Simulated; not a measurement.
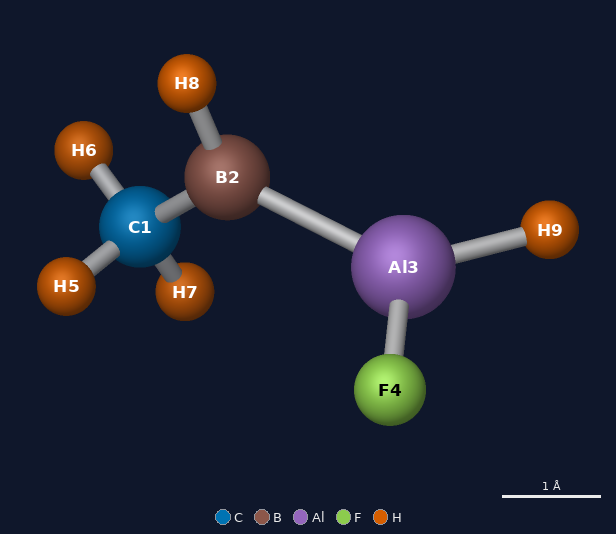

The geometry was computed by an optimisation with PBE0-D4/def2-TZVP. No frequency run is at hand to confirm it as a minimum.

Question: How are the neighbours of atom 3 arranged?

Answer: Al3 has 3 neighbours (B2 at 2.13, F4 at 1.66, H9 at 1.59 Å); the arrangement is trigonal planar.

Question: How are the neighbours of atom 1 arranged?

Answer: C1 has 4 neighbours (B2 at 1.55, H5 at 1.11, H6 at 1.09, H7 at 1.09 Å); the arrangement is tetrahedral.

Question: What is the geometry at B2?

Answer: B2 has 3 neighbours (C1 at 1.55, Al3 at 2.13, H8 at 1.20 Å); the arrangement is trigonal planar.

Question: What is the dihedral angle C1–B2–Al3–F4?

Answer: 84° in size, that is about perpendicular.

The PBE0-D4/def2-TZVP relaxation behind this (9 atoms in its input) needed 80 s of wall time on 2 threads of AMD EPYC 7R32. The host was shared, and the program was a development build.
